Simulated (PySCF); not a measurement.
Run report: BSi₄N₃H₁₄, geometry relaxation (part 1 of 2)

- system: BSi₄N₃H₁₄
- method: PBE0-D3(BJ)/def2-SVP geometry optimisation, gas phase (PySCF 2.14.0)

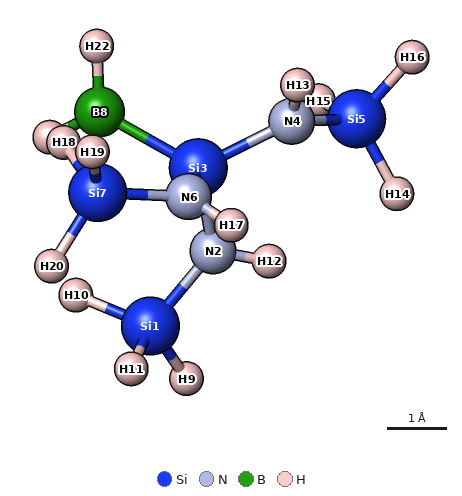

The starting structure (ball-and-stick view, seen at a tilt; atoms are numbered from 1 in the order of the input).

## The input
```
{"job": {"xc": "PBE0", "basis": "def2-SVP", "d3": "d3bj", "grid": 2, "kind": "geom", "shake": 0.01}, "charge": 0, "multiplicity": 1}
Si    -1.832214    -1.313229    -1.520002
N     -0.287496    -1.135656    -0.837317
Si     0.327284     0.218943     0.061803
N      1.922888    -0.371673     0.631295
Si     3.015133    -1.399846    -0.186676
N     -0.620193     0.363771     1.570972
Si    -1.717382     1.637992     1.613452
B      0.011645     2.031056    -0.602060
H     -1.845336    -2.559252    -2.224485
H     -2.097167    -0.164608    -2.418657
H     -2.930629    -1.314315    -0.500919
H      0.250725    -1.981792    -0.732344
H      2.225130     0.143650     1.413942
H      2.536814    -2.785510    -0.133387
H      3.186913    -0.995674    -1.571570
H      4.271531    -1.263787     0.579507
H     -0.655346    -0.384955     2.236941
H     -1.142078     2.396855     0.421224
H     -1.624768     2.451807     2.825441
H     -3.156764     1.347492     1.325120
H     -0.637078     2.180895    -1.597215
H      0.743712     2.882823    -0.340733
```

The first line tells a small driver script what to run in PySCF; the rest is the geometry in Å.

Hardware: 1 CPU thread, shared host.

Run as:
```bash
OMP_NUM_THREADS=1 python <driver script> task.json out
```

## The program's output
```
step   0  E = -1354.37078031  max force = 0.042056
step   1  E = -1354.38766753  max force = 0.011433
step   2  E = -1354.37981579  max force = 0.021373
step   3  E = -1354.38663518  max force = 0.014160
step   4  E = -1354.38801421  max force = 0.017355
step   5  E = -1354.39088320  max force = 0.007477
step   6  E = -1354.39271549  max force = 0.003905
step   7  E = -1354.39398007  max force = 0.004789
step   8  E = -1354.39557279  max force = 0.005985
step   9  E = -1354.39669181  max force = 0.008321
step  10  E = -1354.39787993  max force = 0.015222
step  11  E = -1354.39735217  max force = 0.008869
step  12  E = -1354.39936289  max force = 0.007597
step  13  E = -1354.39894373  max force = 0.011819
step  14  E = -1354.40004948  max force = 0.003798
step  15  E = -1354.40043674  max force = 0.003398
step  16  E = -1354.40087637  max force = 0.002528
step  17  E = -1354.40121970  max force = 0.002313
step  18  E = -1354.40157927  max force = 0.001782
step  19  E = -1354.40173374  max force = 0.002535
step  20  E = -1354.40192560  max force = 0.001207
step  21  E = -1354.40212649  max force = 0.002352
step  22  E = -1354.40222368  max force = 0.001948
step  23  E = -1354.40234285  max force = 0.002473
step  24  E = -1354.40241003  max force = 0.000820
step  25  E = -1354.40242863  max force = 0.001247
step  26  E = -1354.40248097  max force = 0.001044
step  27  E = -1354.40250496  max force = 0.000885
step  28  E = -1354.40252938  max force = 0.000452
step  29  E = -1354.40255303  max force = 0.000550
step  30  E = -1354.40256341  max force = 0.000408
optimisation converged
```

## Trajectory as extended XYZ (Å, eV, eV/Å), 22 of the 31 frames kept, from step=0 to step=30
```
22
Properties=species:S:1:pos:R:3:forces:R:3 step=0 energy=-36854.30612
Si   -1.8322   -1.3132   -1.5200   -0.7708   0.8976   0.2385
N    -0.2875   -1.1357   -0.8373    1.0978   0.4047   0.0527
Si    0.3273    0.2189    0.0618    0.6606  -1.4510   1.7616
N     1.9229   -0.3717    0.6313   -2.1626   0.3718  -1.5119
Si    3.0151   -1.3999   -0.1867    0.2330   0.2451   0.7178
N    -0.6202    0.3638    1.5710    0.5050  -0.2913  -0.3513
Si   -1.7174    1.6380    1.6135   -0.2085  -0.1847  -0.1375
B     0.0117    2.0311   -0.6021   -1.1247  -0.5222  -0.4710
H    -1.8453   -2.5593   -2.2245   -0.1388  -1.0921  -0.6930
H    -2.0972   -0.1646   -2.4187   -0.1511   0.1229  -0.2118
H    -2.9306   -1.3143   -0.5009   -0.0900  -0.0484   0.0255
H     0.2507   -1.9818   -0.7323    0.1182  -0.3828   0.1066
H     2.2251    0.1436    1.4139    0.6807   0.7141   1.2045
H     2.5368   -2.7855   -0.1334   -0.0781  -0.6582  -0.1462
H     3.1869   -0.9957   -1.5716    0.2042   0.0699  -0.8455
H     4.2715   -1.2638    0.5795    0.4339  -0.1897  -0.0232
H    -0.6553   -0.3850    2.2369    0.0355  -0.5562   0.3494
H    -1.1421    2.3969    0.4212    0.1211   0.5654  -0.5559
H    -1.6248    2.4518    2.8254   -0.0295   0.5624   0.3414
H    -3.1568    1.3475    1.3251    0.0395   0.1300  -0.1278
H    -0.6371    2.1809   -1.5972   -0.2780   0.1262  -0.2293
H     0.7437    2.8828   -0.3407    0.9027   1.1666   0.5065
22
Properties=species:S:1:pos:R:3:forces:R:3 step=1 energy=-36854.76564
Si   -1.8393   -1.3385   -1.5500   -0.2339   0.3039   0.0657
N    -0.2823   -1.1663   -0.8201    0.4109   0.1130  -0.0369
Si    0.3016    0.1636    0.1486    0.0757  -0.5028   0.4798
N     1.8892   -0.3819    0.6452   -0.3190   0.3114  -0.1901
Si    3.0297   -1.3792   -0.1942    0.0676   0.0236   0.1838
N    -0.6306    0.3256    1.6607    0.0978  -0.1722  -0.0205
Si   -1.6582    1.6770    1.5790    0.0820  -0.2001   0.0261
B    -0.0761    2.0158   -0.5057   -0.0856  -0.2741  -0.3235
H    -1.8566   -2.5932   -2.3266   -0.0130  -0.2800  -0.1932
H    -2.1384   -0.1743   -2.4343   -0.0094   0.0069  -0.0453
H    -2.9525   -1.3966   -0.5430   -0.0080  -0.0283  -0.0074
H     0.2596   -2.0228   -0.7394   -0.0869  -0.0749   0.0687
H     2.2325    0.1302    1.4493    0.1693   0.0223   0.0740
H     2.6042   -2.8115   -0.1845   -0.0173  -0.1131  -0.0528
H     3.2064   -0.9803   -1.6141    0.0429   0.0297  -0.1802
H     4.3332   -1.2703    0.5236    0.0514  -0.0334  -0.0117
H    -0.6929   -0.4112    2.3561   -0.0541  -0.0254   0.0238
H    -1.0510    2.4228    0.3476   -0.5879   0.5493   0.3186
H    -1.5932    2.6247    2.7242    0.0739   0.1698  -0.0541
H    -3.0943    1.4635    1.2251    0.0638   0.0607  -0.1296
H    -0.7359    2.1873   -1.5092    0.0416  -0.0076  -0.0472
H     0.6905    2.9000   -0.2242    0.2383   0.1212   0.0521
22
Properties=species:S:1:pos:R:3:forces:R:3 step=3 energy=-36854.73755
Si   -1.8256   -1.3462   -1.5759   -0.1355   0.1803   0.0299
N    -0.2707   -1.1788   -0.8238    0.3030   0.1182  -0.0949
Si    0.3113    0.1594    0.1347   -0.3508  -0.3508   0.7281
N     1.8940   -0.3749    0.6455   -0.1401   0.2727  -0.1921
Si    3.0295   -1.3907   -0.1870    0.0579   0.0107   0.1061
N    -0.6308    0.3550    1.6347    0.1128  -0.2171  -0.0181
Si   -1.6919    1.6935    1.6442    0.1299   0.0607  -0.2201
B    -0.0430    2.0009   -0.5685   -0.3112   0.2234  -0.0668
H    -1.8439   -2.6189   -2.3417    0.0052  -0.1247  -0.0914
H    -2.1018   -0.1924   -2.4826    0.0107  -0.0087  -0.0293
H    -2.9544   -1.3824   -0.5857    0.0128  -0.0268  -0.0086
H     0.2598   -2.0410   -0.7249   -0.0918  -0.0581   0.0618
H     2.2465    0.1471    1.4421    0.1019  -0.0196  -0.0011
H     2.5992   -2.8248   -0.1616   -0.0153  -0.0456  -0.0371
H     3.2030   -1.0113   -1.6183    0.0221   0.0161  -0.0809
H     4.3406   -1.2828    0.5191    0.0186  -0.0192  -0.0077
H    -0.6811   -0.3909    2.3232   -0.0499  -0.0022   0.0260
H    -1.2055    2.5571    0.4427    0.3347  -0.1585  -0.2799
H    -1.6021    2.5951    2.8274    0.0428   0.0610   0.0104
H    -3.1348    1.4553    1.3401    0.0078  -0.0198  -0.0312
H    -0.6912    2.1752   -1.5789   -0.0863   0.0294   0.0882
H     0.7384    2.8810   -0.2905    0.0210   0.0786   0.1087
22
Properties=species:S:1:pos:R:3:forces:R:3 step=4 energy=-36854.77508
Si   -1.8368   -1.3434   -1.5475   -0.0520   0.1582   0.0193
N    -0.2775   -1.1770   -0.8014    0.2102   0.0739  -0.0899
Si    0.2952    0.1455    0.1840    0.0875  -0.3991   0.2297
N     1.8883   -0.3842    0.6638   -0.0987   0.2204  -0.1261
Si    3.0227   -1.3694   -0.2078    0.0269   0.0363   0.0989
N    -0.6360    0.3122    1.6868   -0.0214  -0.0678   0.0615
Si   -1.6395    1.6834    1.5443    0.1094  -0.2922   0.1653
B    -0.0929    2.0019   -0.4679    0.2195  -0.3128  -0.4031
H    -1.8466   -2.5992   -2.3436   -0.0021  -0.1005  -0.0765
H    -2.1314   -0.1721   -2.4256    0.0038  -0.0065  -0.0235
H    -2.9583   -1.4154   -0.5512    0.0022  -0.0249  -0.0026
H     0.2624   -2.0358   -0.7264   -0.0996  -0.0616   0.0687
H     2.2477    0.1214    1.4681    0.1009  -0.0210  -0.0209
H     2.6060   -2.8082   -0.2127   -0.0124  -0.0412  -0.0354
H     3.1745   -0.9538   -1.6324    0.0212   0.0121  -0.0648
H     4.3424   -1.2671    0.4832    0.0174  -0.0193  -0.0043
H    -0.7138   -0.4119    2.3957   -0.0683   0.0334  -0.0084
H    -1.0354    2.4351    0.3165   -0.8924   0.7340   0.5748
H    -1.5831    2.6641    2.6656    0.0736   0.1142  -0.0848
H    -3.0695    1.4809    1.1641    0.0562   0.0486  -0.1217
H    -0.7542    2.1924   -1.4667    0.1241  -0.0660  -0.1249
H     0.6814    2.8851   -0.1748    0.1942  -0.0182  -0.0314
22
Properties=species:S:1:pos:R:3:forces:R:3 step=6 energy=-36854.90300
Si   -1.8063   -1.3484   -1.5893    0.0287   0.0045  -0.0724
N    -0.2772   -1.2144   -0.7643    0.0839   0.0510  -0.0481
Si    0.2715    0.1028    0.2398   -0.0972  -0.0810   0.1624
N     1.8841   -0.3787    0.6856    0.0514   0.0771  -0.0484
Si    3.0094   -1.3413   -0.2292   -0.0160  -0.0042  -0.0488
N    -0.6659    0.3044    1.7299    0.0143  -0.0789   0.0273
Si   -1.6309    1.7117    1.5864    0.0164  -0.1904   0.0413
B    -0.1121    1.9481   -0.4700   -0.1791   0.1222   0.1376
H    -1.7991   -2.6166   -2.3854    0.0063   0.0507   0.0322
H    -2.0281   -0.1812   -2.4942    0.0095  -0.0204   0.0036
H    -2.9785   -1.3983   -0.6530    0.0079  -0.0109   0.0027
H     0.2301   -2.0901   -0.6585   -0.0755  -0.0406   0.0701
H     2.2731    0.1315    1.4741    0.0162  -0.0168  -0.0487
H     2.6121   -2.7891   -0.2481   -0.0029   0.0260  -0.0044
H     3.1174   -0.9085   -1.6587    0.0127  -0.0009   0.0401
H     4.3511   -1.2344    0.4192   -0.0155  -0.0007   0.0138
H    -0.7737   -0.4079    2.4477   -0.0553   0.0658   0.0083
H    -1.0872    2.5555    0.3914    0.1218   0.0817  -0.2008
H    -1.5416    2.6918    2.7093    0.0343   0.0112  -0.0375
H    -3.0617    1.5431    1.1973    0.0050  -0.0095  -0.0082
H    -0.7449    2.0893   -1.4952   -0.0337   0.0294   0.0230
H     0.7037    2.8154   -0.2208    0.0669  -0.0654  -0.0450
22
Properties=species:S:1:pos:R:3:forces:R:3 step=7 energy=-36854.93742
Si   -1.7825   -1.3498   -1.5935    0.0580   0.0002  -0.0593
N    -0.2834   -1.2284   -0.7111    0.0417  -0.0214  -0.0381
Si    0.2566    0.0778    0.3081   -0.0721  -0.0444  -0.0344
N     1.8865   -0.3819    0.7025    0.0171   0.0553   0.0020
Si    2.9848   -1.3176   -0.2717   -0.0160  -0.0203  -0.0741
N    -0.6769    0.2910    1.7935    0.0549  -0.0749   0.0376
Si   -1.6122    1.7039    1.5403    0.1151  -0.1083   0.0935
B    -0.1293    1.9280   -0.3962   -0.2375   0.1021   0.0393
H    -1.7536   -2.6233   -2.3791    0.0022   0.0355   0.0272
H    -1.9557   -0.1911   -2.5174    0.0008   0.0033   0.0012
H    -2.9889   -1.3871   -0.7019   -0.0011   0.0018   0.0033
H     0.2002   -2.1150   -0.5851   -0.0541  -0.0278   0.0720
H     2.3067    0.1183    1.4805   -0.0033   0.0151  -0.0186
H     2.5924   -2.7656   -0.3145   -0.0019   0.0179   0.0052
H     3.0515   -0.8508   -1.6920    0.0134   0.0070   0.0308
H     4.3436   -1.2195    0.3407   -0.0075  -0.0015   0.0191
H    -0.8143   -0.3855    2.5391   -0.0375   0.0187   0.0120
H    -1.0861    2.5588    0.3250    0.0038   0.2463   0.0464
H    -1.5321    2.7441    2.6072   -0.0012  -0.0071   0.0001
H    -3.0331    1.5257    1.1233   -0.0033   0.0062  -0.0223
H    -0.7734    2.1053   -1.4092    0.1498  -0.1364  -0.1437
H     0.7445    2.7472   -0.1742   -0.0214  -0.0672   0.0009
22
Properties=species:S:1:pos:R:3:forces:R:3 step=9 energy=-36855.01121
Si   -1.7180   -1.3353   -1.6534    0.0696  -0.0468  -0.0380
N    -0.3109   -1.2562   -0.6197   -0.1197  -0.0319  -0.0926
Si    0.1877    0.0277    0.4385    0.2238   0.0004   0.0369
N     1.8480   -0.3570    0.7418    0.1591  -0.0983   0.0078
Si    2.9106   -1.2286   -0.3330   -0.0348   0.0016  -0.0093
N    -0.7143    0.2341    1.9220   -0.0040  -0.1527   0.2411
Si   -1.5155    1.7015    1.5295   -0.1722  -0.2133  -0.0343
B    -0.2274    1.8657   -0.3177   -0.1154   0.0439   0.2370
H    -1.6463   -2.6264   -2.4057   -0.0049   0.0227   0.0237
H    -1.7457   -0.1968   -2.6152   -0.0080  -0.0103  -0.0026
H    -3.0090   -1.3189   -0.8909   -0.0022   0.0203   0.0004
H     0.1136   -2.1642   -0.4384   -0.0037   0.0319   0.0451
H     2.3112    0.1403    1.4962   -0.0548   0.0298   0.0070
H     2.5452   -2.6802   -0.4185    0.0027   0.0100   0.0059
H     2.9125   -0.6964   -1.7304    0.0062   0.0105   0.0169
H     4.2909   -1.1259    0.2299    0.0033  -0.0076   0.0036
H    -0.9178   -0.3932    2.6963    0.0587   0.0265  -0.0463
H    -0.9640    2.7060    0.3820    0.1164   0.1581  -0.4279
H    -1.4244    2.7480    2.5911   -0.0145   0.0370  -0.0373
H    -2.9224    1.5830    1.0472   -0.0106   0.0331   0.0517
H    -0.8015    1.7575   -1.3805   -0.1313   0.3093   0.0820
H     0.7429    2.5998   -0.2570    0.0362  -0.1743  -0.0710
22
Properties=species:S:1:pos:R:3:forces:R:3 step=10 energy=-36855.04353
Si   -1.6725   -1.3472   -1.6863    0.0159  -0.0171  -0.0171
N    -0.3397   -1.2820   -0.5555   -0.1414   0.0267  -0.0737
Si    0.1552   -0.0085    0.5149    0.2384  -0.2705   0.1262
N     1.8322   -0.3551    0.7537    0.0836  -0.0361  -0.0093
Si    2.8697   -1.1892   -0.3767   -0.0208  -0.0374  -0.0251
N    -0.7124    0.2144    2.0076    0.0202  -0.1082   0.1531
Si   -1.4471    1.6877    1.4930   -0.6359  -0.1158   0.3715
B    -0.2870    1.8308   -0.2474   -0.0264   0.7827  -0.2030
H    -1.5897   -2.6671   -2.3846    0.0024   0.0155   0.0216
H    -1.5896   -0.2477   -2.6885    0.0023  -0.0032  -0.0019
H    -3.0124   -1.2632   -1.0194    0.0078   0.0237  -0.0058
H     0.0344   -2.2019   -0.3281    0.0516   0.0462   0.0262
H     2.3200    0.1427    1.4919   -0.0730   0.0360   0.0428
H     2.5131   -2.6402   -0.4923    0.0041   0.0188   0.0116
H     2.8384   -0.6148   -1.7563   -0.0024   0.0133   0.0121
H     4.2619   -1.0919    0.1587   -0.0044   0.0001  -0.0020
H    -0.9470   -0.3674    2.8071    0.1350  -0.0109  -0.0832
H    -0.9364    2.7849    0.3517    0.2960  -0.1463  -0.4181
H    -1.3673    2.7749    2.5147   -0.0220   0.0034   0.0318
H    -2.8448    1.5729    0.9850   -0.0843   0.0120   0.1301
H    -0.8788    1.7780   -1.3039    0.0184  -0.0025   0.0236
H     0.7452    2.4745   -0.2253    0.1349  -0.2305  -0.1116
22
Properties=species:S:1:pos:R:3:forces:R:3 step=11 energy=-36855.02917
Si   -1.6690   -1.3520   -1.7049    0.0019   0.1059   0.0025
N    -0.3579   -1.2767   -0.5543   -0.0204  -0.0575   0.0921
Si    0.1601    0.0032    0.5008    0.0975  -0.1098  -0.2352
N     1.8360   -0.3579    0.7427   -0.0063   0.0092   0.0235
Si    2.8732   -1.2061   -0.3752   -0.0135  -0.0126   0.0069
N    -0.6680    0.2319    2.0269    0.0021   0.1392  -0.2457
Si   -1.4931    1.6654    1.5327    0.0295   0.1544  -0.0223
B    -0.2595    1.8592   -0.2876   -0.2534  -0.2113   0.1392
H    -1.6053   -2.6940   -2.3551    0.0020  -0.0315  -0.0024
H    -1.5458   -0.2872   -2.7405    0.0042  -0.0017  -0.0052
H    -3.0181   -1.2106   -1.0662   -0.0007   0.0092  -0.0044
H     0.0043   -2.1935   -0.2992    0.0280  -0.0273  -0.0012
H     2.3130    0.1473    1.4830   -0.0280   0.0140   0.0275
H     2.5043   -2.6532   -0.4841   -0.0002   0.0002   0.0002
H     2.8554   -0.6338   -1.7545    0.0012   0.0078  -0.0167
H     4.2620   -1.1188    0.1704    0.0017  -0.0014  -0.0063
H    -0.8446   -0.3521    2.8370    0.0761  -0.0524  -0.0088
H    -1.0253    2.6875    0.2806   -0.0566   0.4561   0.2438
H    -1.3922    2.7968    2.5037   -0.0094  -0.0475   0.0449
H    -2.9196    1.5091    1.1208    0.0354   0.0080  -0.0482
H    -0.8555    1.9599   -1.3386    0.0835  -0.4072  -0.1158
H     0.7910    2.4603   -0.2243    0.0254   0.0560   0.1317
22
Properties=species:S:1:pos:R:3:forces:R:3 step=13 energy=-36855.07248
Si   -1.6582   -1.3073   -1.7077    0.0083  -0.0286  -0.0224
N    -0.3523   -1.2746   -0.5461   -0.0871   0.0497  -0.0198
Si    0.1563   -0.0043    0.5206    0.2247  -0.0009   0.2170
N     1.8334   -0.3500    0.7581    0.0352  -0.0202  -0.0490
Si    2.8641   -1.1801   -0.3807    0.0145  -0.0005   0.0114
N    -0.6750    0.2179    2.0343   -0.1351  -0.0190   0.0979
Si   -1.4676    1.6666    1.5127   -0.0931  -0.2181   0.2693
B    -0.3109    1.8430   -0.2475    0.2903  -0.5017  -0.2893
H    -1.6147   -2.6458   -2.3710   -0.0063  -0.0007   0.0105
H    -1.5050   -0.2367   -2.7324    0.0055  -0.0191  -0.0163
H    -3.0084   -1.1457   -1.0774    0.0086   0.0206   0.0004
H     0.0018   -2.1974   -0.2987    0.0211   0.0322  -0.0159
H     2.3087    0.1519    1.5021   -0.0358   0.0028   0.0102
H     2.4996   -2.6270   -0.5049   -0.0020   0.0014   0.0015
H     2.8336   -0.5895   -1.7531   -0.0043   0.0017   0.0022
H     4.2577   -1.0951    0.1531    0.0020  -0.0011  -0.0065
H    -0.8578   -0.3684    2.8425    0.0541  -0.0342  -0.0266
H    -0.9862    2.7315    0.2847   -0.3000   0.6077  -0.0969
H    -1.3645    2.7867    2.4962    0.0111   0.0057  -0.0129
H    -2.8891    1.5345    1.0804   -0.0169  -0.0085   0.0154
H    -0.8614    1.6234   -1.3044   -0.0307   0.2580  -0.0219
H     0.7412    2.4510   -0.2467    0.0360  -0.1272  -0.0584
22
Properties=species:S:1:pos:R:3:forces:R:3 step=14 energy=-36855.10257
Si   -1.6565   -1.3196   -1.7122    0.0159  -0.0024  -0.0127
N    -0.3538   -1.2798   -0.5473   -0.0631   0.0150   0.0049
Si    0.1579   -0.0075    0.5156    0.1019  -0.0097   0.0853
N     1.8347   -0.3528    0.7550    0.0306  -0.0086  -0.0329
Si    2.8688   -1.1878   -0.3771    0.0099  -0.0021   0.0039
N    -0.6725    0.2206    2.0292   -0.1038   0.0192   0.0387
Si   -1.4730    1.6711    1.5236   -0.0673  -0.1363   0.1187
B    -0.3076    1.8359   -0.2640   -0.1433   0.1292   0.0143
H    -1.6120   -2.6629   -2.3659   -0.0063   0.0004   0.0113
H    -1.4999   -0.2567   -2.7445    0.0075  -0.0142  -0.0123
H    -3.0081   -1.1523   -1.0866    0.0054   0.0171   0.0002
H    -0.0009   -2.2014   -0.2945    0.0225   0.0107  -0.0226
H     2.3077    0.1532    1.4978   -0.0286  -0.0013   0.0116
H     2.5052   -2.6355   -0.4951   -0.0025   0.0032   0.0019
H     2.8407   -0.6034   -1.7524   -0.0041   0.0009   0.0041
H     4.2614   -1.0997    0.1588   -0.0001   0.0003  -0.0045
H    -0.8508   -0.3691    2.8359    0.0601  -0.0108  -0.0129
H    -1.0050    2.7552    0.2965    0.1367   0.0128  -0.1953
H    -1.3654    2.7824    2.5167    0.0036  -0.0029   0.0019
H    -2.8978    1.5354    1.1024   -0.0088  -0.0047   0.0106
H    -0.8782    1.7265   -1.3273   -0.0040   0.0375   0.0077
H     0.7503    2.4324   -0.2504    0.0378  -0.0532  -0.0222
```

The PBE0-D3(BJ)/def2-SVP geometry optimisation behind this (22 atoms in its input) took 15 min of wall time on one thread of Intel Xeon Platinum 8488C, with a peak memory of 1.2 GiB. The machine was shared with other jobs, which can slow a run.
